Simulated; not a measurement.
**MnH3: geometry relaxation (part 1 of 2)**

System: MnH3 (Pm-3n, 8 atoms in the cell).
Method: DFT PBE, scalar-relativistic, plane waves, PAW, spin-polarised.

The structure was made by swapping elements on the sites of another compound; it need not be a known phase. It belongs to a series of runs on one base structure; here: A15 type (Pm-3n, No. 223).

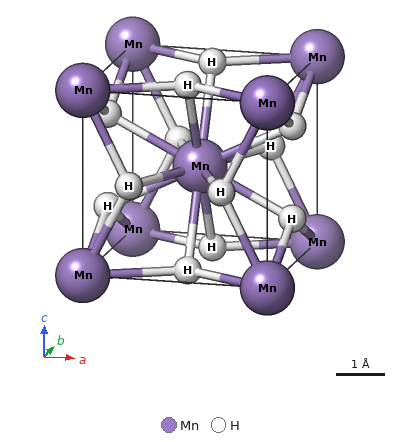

The structure as given in the input (ball-and-stick view of the cell of the calculation, seen slightly off an axis).

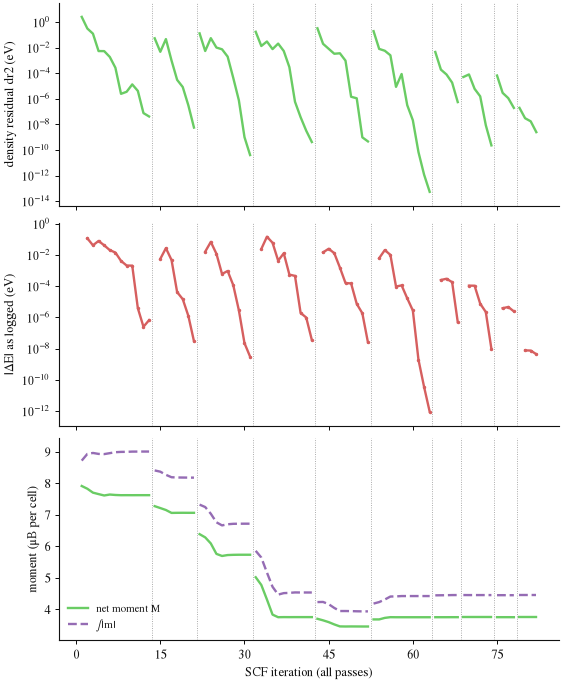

Convergence of the self-consistent field: density residual dr2, size of the energy change and magnetic moment against the SCF iteration. The dotted lines part the SCF passes of the relaxation: geometry steps, rejected trials and re-solves on a re-selected basis. The 10 passes take 4 to 13 iterations each, 82 in all. The net moment goes from 7.9 to 3.8 μB per cell.

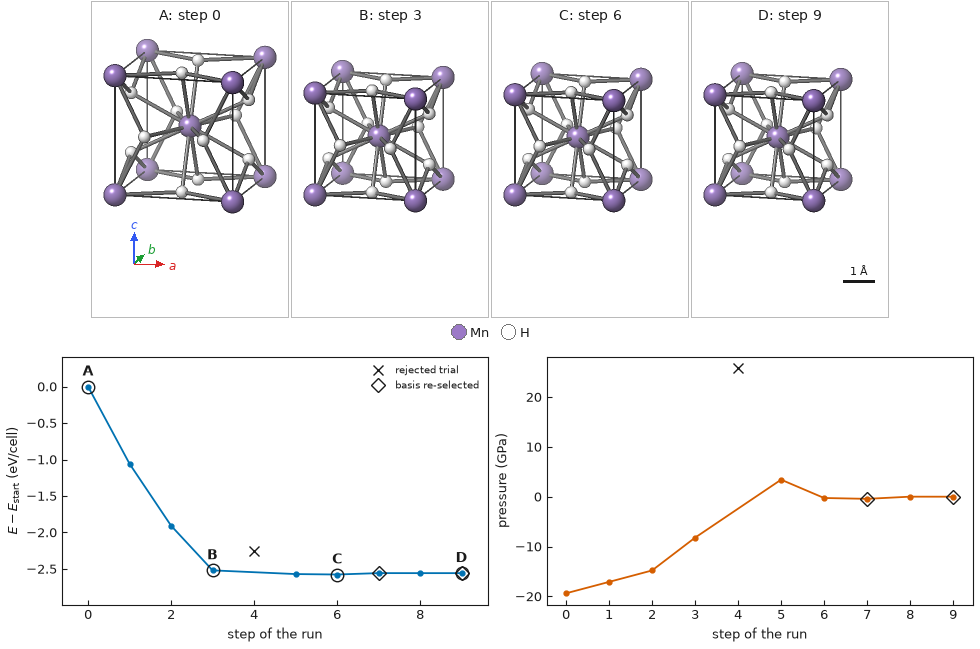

Frames of the relaxation (ball-and-stick view of the cell of the calculation, seen slightly off an axis) above the curves, on which the letters mark them (the first geometry is step 0 here and step 1 in the log).

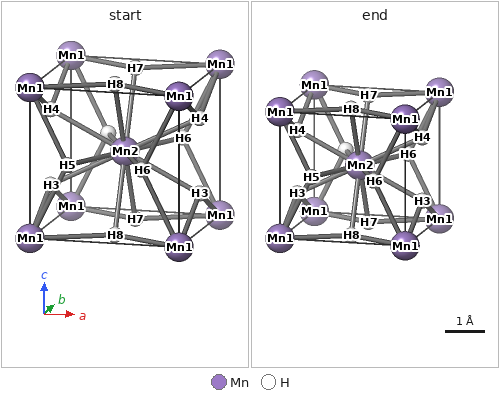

Before (left) and after (right) the relaxation, at one scale (ball-and-stick view of the cell of the calculation, seen slightly off an axis). No atom moves by more than 0.005 Å relative to the cell. Cell: a = b = c 4.015 → 3.370 Å (−16.1 %). Volume −40.9 %. Distances before and after: Mn1–H3 2.245 → 1.884 Å. The space group stays Pm-3n (No. 223). The energy falls by 2.558 eV per cell of the calculation in 7 geometry steps. All forces vanish by symmetry, so only the cell relaxes. The pressure goes from −19.38 to 0.00 GPa. The line search rejected the trial step at point 4 (counted from 0) and went back. The basis was re-selected once at an unchanged geometry, which shifts the energy a little without any move. The energy change given includes the shifts at the re-selections in mid-walk, which come without any move. A last SCF at the same geometry on a re-selected plane-wave basis shifts the energy by next to nothing (0.0 meV per cell of the calculation). (Atoms are counted from 1 in the order of the input.)

The input and output of the run follow.

Input
```yaml
crystal:
  lattice:
    - [4.0153517042, 0.0, 0.0]
    - [0.0, 4.0153517042, 0.0]
    - [0.0, 0.0, 4.0153517042]
  atoms:
    - { symbol: Mn, position: [0.0, 0.0, 0.0], spin: 4.09 }
    - { symbol: Mn, position: [0.5, 0.5, 0.5], spin: 4.09 }
    - { symbol: H, position: [0.0, 0.5, 0.25], spin: -0.12 }
    - { symbol: H, position: [0.0, 0.5, 0.75], spin: -0.12 }
    - { symbol: H, position: [0.25, 0.0, 0.5], spin: -0.12 }
    - { symbol: H, position: [0.75, 0.0, 0.5], spin: -0.12 }
    - { symbol: H, position: [0.5, 0.75, 0.0], spin: -0.12 }
    - { symbol: H, position: [0.5, 0.25, 0.0], spin: -0.12 }
basis:
  ecutwfc: 420
kpoints:
  mp_grid: { grid: [4, 4, 4] }
hamiltonian:
  xc: pbe
scf:
  occupations: { method: gaussian, width: 0.1 }
  lower_state_search: "off"
output:
  forces: true
  stress: true
  eigenvalues: true
  populations: true
magnetization:
  spin_polarized: true
relax:
  adjacent_minimum: "off"
  f_tol: 0.04
  max_steps: 70
  cell: { stress_tol: 0.4 }
```

Run as:
```bash
dft run input.yaml --threads 1 --pin off --max-ram 2560MiB --backend cpu --events-out ev --progress --plain --runs-dir out
```

What the program printed
```
Engine: dft, x86_64-unknown-linux-gnu
Pseudopotentials: kind: paw
Pseudopotential: Mn, paw, valence charge 15, recommended cutoff 420 eV (normal), Mn.paw
Pseudopotential: H, paw, valence charge 1, recommended cutoff 420 eV (normal), H.paw
Functional definition: PBE
  parameter kappa = 0.804
  parameter beta = 0.06672455060314922
  exchange = pbe_x(kappa = kappa, mu = beta*pi^2/3)
  correlation = pbe_c(beta = beta)
Crystal: 8 atoms, lattice volume = 64.740 Å³
Basis set: ecut = 420 eV, 1309 PW (Γ), exchange–correlation on 54×54×54 points (8 copies of the dense FFT grid, shifted against one another)
Bands: 31, of which v1, the nominal top of the filled ones, is band 18 counted from 1 (17 counted from 0)
Symmetry: 48 space group operations
Space group: Pm-3n (ITA 223), of the structure as read, at distance tolerance 4.0e-5 Å
Magnetic group: BNS 223.104 (UNI 1606), of the structure as read, at distance tolerance 4.0e-5 Å
k-points: 10 of 64
Non-local potential: Mn, projectors of the file, l = 0: 3, l = 1: 2, l = 2: 3, l = 3: 1
Non-local potential: H, projectors of the file, l = 0: 2, l = 1: 1
PAW form: soft (Blöchl's): semilocal exchange-correlation on the pseudo side does not see the compensation charge
PAW one-centre angular grid: Mn, 590 points (default); XC on 64 Gauss nodes
PAW one-centre angular grid: H, 110 points (default); XC on 64 Gauss nodes
Initial density: superposition of atomic densities (chi_scale 0.1, normalization cell, long waves kept (reshape's long-wave potential 0.00 eV rms))
Starting moments: Σ|m| = 8.9 μB on 8 of 8 sites
Initial wavefunctions: pseudopotential atomic-orbital guess
Functional: x = pbe(κ = 0.804, μ = 0.2195149727645171), c = pbe(β = 0.06672455060314922)
SCF iter   1: F=—  HF=-7887.170931 eV  |F-HF|=—  |Δ(HF+E_count)|=         —  Δρ=3.87e-2 (↑2.73e-2 ↓3.87e-2)  dr2=2.55e0  dr2_m=1.26e-1  M=7.913 μB ∫|m|=8.718 μB  β_m=1.00  ethr=3.10e-3  ⟨swp⟩=4.9  Hψ=2299  notcnv=0  defer=2
preconditioner: auto → Resta (q_TF=auto, 2.474 Å⁻¹)  ε∞=7.1  [insulator: Δε(μ)=0.106 eV  Ē_g=8.329 eV  σ=0.100 eV  W_gap=0.54  n_scr=18 (ndim 8)  ℏωp=20.6 eV  f_vac=0.000  D(μ)=2.94/eV (n_scr^D=26)  ε∞_Penn≈7.1]
spin=Collinear: Resta preconditioning applied to the charge; magnetization (m = ρ↑ − ρ↓) channel mixes plain (no charge-response kernel on spin).
SCF iter   2: F=—  HF=-7887.287049 eV  |F-HF|=—  |Δ(HF+E_count)|=   1.16e-1  Δρ=1.56e-2 (↑1.28e-2 ↓1.56e-2)  dr2=3.14e-1  dr2_m=3.50e-2  M=7.826 μB ∫|m|=8.931 μB  β_m=1.00  ethr=3.10e-3  ⟨swp⟩=2.9  Hψ=1138  notcnv=0  defer=87
preconditioner: auto → Kerker (q_TF=auto, 2.474 Å⁻¹)  [metal: Δε(μ)=0.060 eV  Ē_g=8.464 eV  σ=0.100 eV  W_gap=0.31  n_scr=18 (ndim 8)  ℏωp=20.6 eV  f_vac=0.000  D(μ)=3.55/eV (n_scr^D=32)]
spin=Collinear: Kerker preconditioning applied to the charge; magnetization (m = ρ↑ − ρ↓) channel mixes plain (no charge-response kernel on spin).
SCF iter   3: F=—  HF=-7887.328486 eV  |F-HF|=—  |Δ(HF+E_count)|=   4.14e-2  Δρ=9.88e-3 (↑7.13e-3 ↓9.88e-3)  dr2=1.24e-1  dr2_m=3.20e-3  M=7.702 μB ∫|m|=8.961 μB  β_m=0.30  ethr=8.73e-4  ⟨swp⟩=1.9  Hψ=767  notcnv=0  defer=87
SCF iter   4: F=—  HF=-7887.407353 eV  |F-HF|=—  |Δ(HF+E_count)|=   7.89e-2  Δρ=4.50e-3 (↑4.50e-3 ↓3.09e-3)  dr2=5.41e-3  dr2_m=6.47e-3  M=7.656 μB ∫|m|=8.931 μB  β_m=0.30  ethr=3.43e-4  ⟨swp⟩=2.5  Hψ=1035  notcnv=0  defer=87
SCF iter   5: F=—  HF=-7887.448796 eV  |F-HF|=—  |Δ(HF+E_count)|=   4.14e-2  Δρ=3.44e-3 (↑2.59e-3 ↓3.44e-3)  dr2=5.37e-3  dr2_m=3.95e-3  M=7.612 μB ∫|m|=8.925 μB  β_m=0.30  ethr=1.50e-5  ⟨swp⟩=2.0  Hψ=931  notcnv=0  defer=87
SCF iter   6: F=—  HF=-7887.469232 eV  |F-HF|=—  |Δ(HF+E_count)|=   2.04e-2  Δρ=2.07e-3 (↑2.07e-3 ↓1.59e-3)  dr2=1.88e-3  dr2_m=1.56e-3  M=7.642 μB ∫|m|=8.955 μB  β_m=1.00  ethr=1.49e-5  ⟨swp⟩=2.4  Hψ=852  notcnv=0  defer=87
SCF iter   7: F=—  HF=-7887.483467 eV  |F-HF|=—  |Δ(HF+E_count)|=   1.42e-2  Δρ=7.13e-4 (↑4.66e-4 ↓7.13e-4)  dr2=2.69e-4  dr2_m=1.49e-4  M=7.628 μB ∫|m|=8.985 μB  β_m=1.00  ethr=5.23e-6  ⟨swp⟩=2.5  Hψ=817  notcnv=0  defer=87
SCF iter   8: F=—  HF=-7887.487621 eV  |F-HF|=—  |Δ(HF+E_count)|=   4.15e-3  Δρ=1.95e-4 (↑1.95e-4 ↓1.81e-4)  dr2=2.45e-6  dr2_m=2.03e-5  M=7.621 μB ∫|m|=8.995 μB  β_m=0.30  ethr=7.47e-7  ⟨swp⟩=2.0  Hψ=818  notcnv=0  defer=87
Mixer restart at iter 8: flushing history
spin-set hold released at iteration 8 (site moments contracting): the magnetisation degrees of freedom join the quasi-Newton model from the next iteration; the mixer history was flushed
SCF iter   9: F=—  HF=-7887.489717 eV  |F-HF|=—  |Δ(HF+E_count)|=   2.10e-3  Δρ=1.73e-4 (↑1.57e-4 ↓1.73e-4)  dr2=3.55e-6  dr2_m=1.54e-5  M=7.622 μB ∫|m|=8.997 μB  β_m=0.65  ethr=6.82e-9  ⟨swp⟩=2.0  Hψ=971  notcnv=0  defer=87
SCF iter  10: F=—  HF=-7887.491776 eV  |F-HF|=—  |Δ(HF+E_count)|=   2.06e-3  Δρ=1.49e-4 (↑1.49e-4 ↓5.24e-5)  dr2=1.34e-5  dr2_m=3.20e-6  M=7.621 μB ∫|m|=9.004 μB  β_m=0.62  ethr=6.82e-9  ⟨swp⟩=3.0  Hψ=939  notcnv=0  defer=87
SCF iter  11: F=—  HF=-7887.491780 eV  |F-HF|=—  |Δ(HF+E_count)|=   3.85e-6  Δρ=8.88e-5 (↑2.89e-5 ↓8.88e-5)  dr2=4.15e-6  dr2_m=1.59e-6  M=7.622 μB ∫|m|=9.005 μB  β_m=0.61  ethr=6.82e-9  ⟨swp⟩=2.0  Hψ=888  notcnv=0  defer=87
SCF iter  12: F=—  HF=-7887.491780 eV  |F-HF|=—  |Δ(HF+E_count)|=   2.50e-7  Δρ=3.48e-5 (↑3.18e-5 ↓3.48e-5)  dr2=7.65e-8  dr2_m=6.43e-7  M=7.622 μB ∫|m|=9.006 μB  β_m=0.81  ethr=2.78e-10  ⟨swp⟩=7.0  Hψ=2884  notcnv=0
SCF iter  13: F=-7887.491781 eV  HF=-7887.491781 eV  |F-HF|=4.68e-9  |Δ(HF+E_count)|=   6.64e-7  Δρ=1.24e-5 (↑5.87e-6 ↓1.24e-5)  dr2=4.16e-8  dr2_m=4.81e-8  M=7.622 μB ∫|m|=9.006 μB  ethr=2.12e-10  ⟨swp⟩=4.5  Hψ=1847  notcnv=0
SCF 1 converged in 13 iterations: F = -7887.491781 eV  dr2 = 4.16e-8
  greatest PAW one-centre occupation: 1.002 electrons in one spin orbital (limit 2), on the Mn atom at site 1 (counted from 0), in its partial waves of l = 1
relax step   1: F+E_penalty+E_count = -7887.49178073 eV  Δ(F+E_penalty+E_count) = +0.000e0 eV  max|allowed force component| = 2.394e-19 eV/Å  Δτ_max = 0.0000 Å  P = -19.377 GPa  Ω = 64.740 Å³  (13 SCF iters, dr2 threshold 1.00e-7 eV, accepted)
Crystal: 8 atoms, lattice volume = 55.726 Å³
Basis set: ecut = 420 eV, 1045 PW (Γ), exchange–correlation on 54×54×54 points (8 copies of the dense FFT grid, shifted against one another)
Initial density: handed on by an earlier stage of this run
Starting moments: Σ|m| = 8.9 μB on 8 of 8 sites; this step starts from the density that it was given
Initial wavefunctions: those handed on with the density
iter 1 solved again at ethr=1.49e-4 eV; its pass at ethr=3.10e-3 eV (dr2=5.35e-2 eV) is discarded
SCF iter   1: F=—  HF=-7888.522588 eV  |F-HF|=—  |Δ(HF+E_count)|=         —  Δρ=1.90e-2 (↑1.90e-2 ↓1.03e-2)  dr2=5.39e-2  dr2_m=1.01e-1  M=7.273 μB ∫|m|=8.407 μB  β_m=0.30  ethr=1.49e-4  ⟨swp⟩=1.0  Hψ=3032  notcnv=0
preconditioner: auto → Kerker (q_TF=auto, 2.537 Å⁻¹)  [metal: Δε(μ)=0.075 eV  Ē_g=9.362 eV  σ=0.100 eV  W_gap=0.40  n_scr=18 (ndim 8)  ℏωp=22.2 eV  f_vac=0.000  D(μ)=1.96/eV (n_scr^D=18)]
spin=Collinear: Kerker preconditioning applied to the charge; magnetization (m = ρ↑ − ρ↓) channel mixes plain (no charge-response kernel on spin).
SCF iter   2: F=—  HF=-7888.528198 eV  |F-HF|=—  |Δ(HF+E_count)|=   5.61e-3  Δρ=1.14e-2 (↑1.14e-2 ↓1.05e-2)  dr2=4.75e-3  dr2_m=5.92e-2  M=7.213 μB ∫|m|=8.367 μB  β_m=0.59  ethr=1.49e-4  ⟨swp⟩=1.9  Hψ=833  notcnv=0
preconditioner: auto → Resta (q_TF=auto, 2.537 Å⁻¹)  ε∞=6.7  [insulator: Δε(μ)=0.170 eV  Ē_g=9.352 eV  σ=0.100 eV  W_gap=0.74  n_scr=18 (ndim 8)  ℏωp=22.2 eV  f_vac=0.000  D(μ)=1.88/eV (n_scr^D=18)  ε∞_Penn≈6.7]
spin=Collinear: Resta preconditioning applied to the charge; magnetization (m = ρ↑ − ρ↓) channel mixes plain (no charge-response kernel on spin).
SCF iter   3: F=—  HF=-7888.555445 eV  |F-HF|=—  |Δ(HF+E_count)|=   2.72e-2  Δρ=1.08e-2 (↑1.08e-2 ↓1.70e-3)  dr2=4.68e-2  dr2_m=1.63e-2  M=7.151 μB ∫|m|=8.268 μB  β_m=0.55  ethr=1.32e-5  ⟨swp⟩=2.0  Hψ=1184  notcnv=0
SCF iter   4: F=—  HF=-7888.550699 eV  |F-HF|=—  |Δ(HF+E_count)|=   4.75e-3  Δρ=1.05e-3 (↑5.85e-4 ↓1.05e-3)  dr2=9.91e-4  dr2_m=1.17e-4  M=7.059 μB ∫|m|=8.191 μB  β_m=0.74  ethr=1.32e-5  ⟨swp⟩=2.0  Hψ=1258  notcnv=0  defer=8
SCF iter   5: F=—  HF=-7888.550740 eV  |F-HF|=—  |Δ(HF+E_count)|=   4.15e-5  Δρ=1.79e-4 (↑1.51e-4 ↓1.79e-4)  dr2=3.03e-5  dr2_m=5.73e-6  M=7.062 μB ∫|m|=8.183 μB  β_m=0.87  ethr=2.75e-6  ⟨swp⟩=1.5  Hψ=692  notcnv=0  defer=8
SCF iter   6: F=—  HF=-7888.550755 eV  |F-HF|=—  |Δ(HF+E_count)|=   1.47e-5  Δρ=1.04e-4 (↑1.04e-4 ↓5.50e-5)  dr2=8.34e-6  dr2_m=1.30e-6  M=7.063 μB ∫|m|=8.181 μB  β_m=0.93  ethr=8.42e-8  ⟨swp⟩=2.2  Hψ=783  notcnv=0  defer=8
iter 7 did not close the SCF: its close was put off until two iterations running show no level that it waits for move by more than its bar (scf_convergence_deferred on its scf_iter line)
SCF iter   7: F=-7888.550756 eV  HF=-7888.550756 eV  |F-HF|=1.91e-7  |Δ(HF+E_count)|=   1.24e-6  Δρ=2.15e-5 (↑6.96e-6 ↓2.15e-5)  dr2=3.07e-7  dr2_m=4.72e-8  M=7.062 μB ∫|m|=8.179 μB  β_m=0.97  ethr=2.22e-9  ⟨swp⟩=4.8  Hψ=2310  notcnv=0
SCF iter   8: F=-7888.550756 eV  HF=-7888.550756 eV  |F-HF|=2.68e-9  |Δ(HF+E_count)|=   2.97e-8  Δρ=2.96e-6 (↑2.96e-6 ↓1.55e-6)  dr2=5.64e-9  dr2_m=1.53e-9  M=7.062 μB ∫|m|=8.178 μB  ethr=8.52e-10  ⟨swp⟩=2.1  Hψ=1635  notcnv=0
SCF 2 converged in 8 iterations: F = -7888.550756 eV  dr2 = 5.64e-9
[... from here on the iterations of each SCF are left out, up to the last one ...]
relax step   2: F+E_penalty+E_count = -7888.55075596 eV  Δ(F+E_penalty+E_count) = -1.059e0 eV  max|allowed force component| = 4.743e-19 eV/Å  Δτ_max = 0.0000 Å  P = -17.091 GPa  Ω = 55.726 Å³  energy of the carried Pulay correction = +1.025e-2 eV  (8 SCF iters, dr2 threshold 8.00e-7 eV, accepted)
Crystal: 8 atoms, lattice volume = 47.648 Å³
Basis set: ecut = 420 eV, 925 PW (Γ), exchange–correlation on 54×54×54 points (8 copies of the dense FFT grid, shifted against one another)
preconditioner: auto → Resta (q_TF=auto, 2.604 Å⁻¹)  ε∞=6.4  [insulator: Δε(μ)=0.113 eV  Ē_g=10.322 eV  σ=0.100 eV  W_gap=0.51  n_scr=18 (ndim 8)  ℏωp=24.1 eV  f_vac=0.000  D(μ)=3.39/eV (n_scr^D=32)  ε∞_Penn≈6.4]
spin=Collinear: Resta preconditioning applied to the charge; magnetization (m = ρ↑ − ρ↓) channel mixes plain (no charge-response kernel on spin).
preconditioner: auto → Kerker (q_TF=auto, 2.604 Å⁻¹)  [metal: Δε(μ)=0.017 eV  Ē_g=10.303 eV  σ=0.100 eV  W_gap=0.09  n_scr=18 (ndim 8)  ℏωp=24.1 eV  f_vac=0.000  D(μ)=3.62/eV (n_scr^D=32)]
spin=Collinear: Kerker preconditioning applied to the charge; magnetization (m = ρ↑ − ρ↓) channel mixes plain (no charge-response kernel on spin).
SCF 3 converged in 10 iterations: F = -7889.398922 eV  dr2 = 4.02e-11
relax step   3: F+E_penalty+E_count = -7889.39892157 eV  Δ(F+E_penalty+E_count) = -8.482e-1 eV  max|allowed force component| = 6.099e-19 eV/Å  Δτ_max = 0.0000 Å  P = -14.794 GPa  Ω = 47.648 Å³  energy of the carried Pulay correction = +2.084e-2 eV  (10 SCF iters, dr2 threshold 8.00e-7 eV, accepted)
Crystal: 8 atoms, lattice volume = 40.339 Å³
Basis set: ecut = 420 eV, 751 PW (Γ), exchange–correlation on 54×54×54 points (8 copies of the dense FFT grid, shifted against one another)
preconditioner: auto → Kerker (q_TF=auto, 2.677 Å⁻¹)  [metal: Δε(μ)=0.023 eV  Ē_g=11.472 eV  σ=0.100 eV  W_gap=0.13  n_scr=18 (ndim 8)  ℏωp=26.1 eV  f_vac=0.000  D(μ)=7.15/eV (n_scr^D=122)]
spin=Collinear: Kerker preconditioning applied to the charge; magnetization (m = ρ↑ − ρ↓) channel mixes plain (no charge-response kernel on spin).
SCF 4 converged in 11 iterations: F = -7890.011322 eV  dr2 = 4.18e-10
relax step   4: F+E_penalty+E_count = -7890.01132199 eV  Δ(F+E_penalty+E_count) = -6.124e-1 eV  max|allowed force component| = 7.318e-19 eV/Å  Δτ_max = 0.0000 Å  P = -8.212 GPa  Ω = 40.339 Å³  energy of the carried Pulay correction = +3.183e-2 eV  (11 SCF iters, dr2 threshold 8.00e-7 eV, accepted)
Crystal: 8 atoms, lattice volume = 33.897 Å³
Basis set: ecut = 420 eV, 691 PW (Γ), exchange–correlation on 54×54×54 points (8 copies of the dense FFT grid, shifted against one another)
preconditioner: auto → Kerker (q_TF=auto, 2.756 Å⁻¹)  [metal: Δε(μ)=0.102 eV  Ē_g=12.925 eV  σ=0.100 eV  W_gap=0.49  n_scr=18 (ndim 8)  ℏωp=28.5 eV  f_vac=0.000  D(μ)=2.39/eV (n_scr^D=26)]
spin=Collinear: Kerker preconditioning applied to the charge; magnetization (m = ρ↑ − ρ↓) channel mixes plain (no charge-response kernel on spin).
SCF 5 converged in 10 iterations: F = -7889.741955 eV  dr2 = 4.65e-10
relax step   5: F+E_penalty+E_count = -7889.74195532 eV  Δ(F+E_penalty+E_count) = +2.694e-1 eV  max|allowed force component| = 1.090e-18 eV/Å  Δτ_max = 0.0000 Å  P = +25.874 GPa  Ω = 33.897 Å³  energy of the carried Pulay correction = +4.283e-2 eV  (10 SCF iters, dr2 threshold 8.00e-7 eV, rejected (line search))
Crystal: 8 atoms, lattice volume = 37.623 Å³
Basis set: ecut = 420 eV, 739 PW (Γ), exchange–correlation on 54×54×54 points (8 copies of the dense FFT grid, shifted against one another)
preconditioner: auto → Kerker (q_TF=auto, 2.708 Å⁻¹)  [metal: Δε(μ)=0.054 eV  Ē_g=11.874 eV  σ=0.100 eV  W_gap=0.28  n_scr=18 (ndim 8)  ℏωp=27.1 eV  f_vac=0.000  D(μ)=2.25/eV (n_scr^D=26)]
spin=Collinear: Kerker preconditioning applied to the charge; magnetization (m = ρ↑ − ρ↓) channel mixes plain (no charge-response kernel on spin).
SCF 6 converged in 11 iterations: F = -7890.062231 eV  dr2 = 5.32e-14
```

Timing: the PBE cell relaxation behind this (8 atoms in its input) took 37 s of wall time on one thread of Intel Xeon Platinum 8259CL (Skylake/Cascade Lake), with a peak memory of 0.39 GiB. The host was shared, and the program was a development build.
